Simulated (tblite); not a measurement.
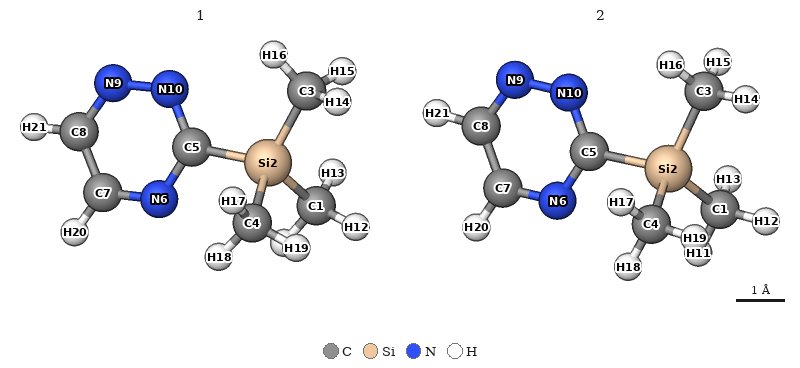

Two geometries of C6H11N3Si, drawn at one scale. One is the start of a relaxation, the other its converged end. The picture is a ball-and-stick view, seen at a tilt.

Method: GFN2-xTB geometry optimisation, gas phase in tblite. 

Which of the two is the end point?

Structure 2 is the relaxed one. H15 moves most after the best rigid fit: 0.58 Å. Largest moves by element: H 0.58 Å, N 0.14 Å, C 0.13 Å, Si 0.13 Å. Among the contacts that change: Si2–C5 1.838 → 1.909 Å, Si2–C3 1.839 → 1.901 Å, C3–H14 1.137 → 1.086 Å, N9–N10 1.345 → 1.303 Å. Among the angles between lasting bonds that change: H17–C4–H19 115.8° → 107.6°, N9–C8–H21 123.8° → 116.6°, Si2–C4–H18 103.8° → 110.9°. Groups turn about Si2–C3 by about 25°. Over 99 geometry steps the energy falls by 16.9 kcal/mol.

Timing: the GFN2-xTB geometry optimisation behind this (21 atoms in its input) took 0.91 s on one thread of Arm Neoverse V1, with a peak memory of 0.18 GiB. The host was shared, so the time is rough.
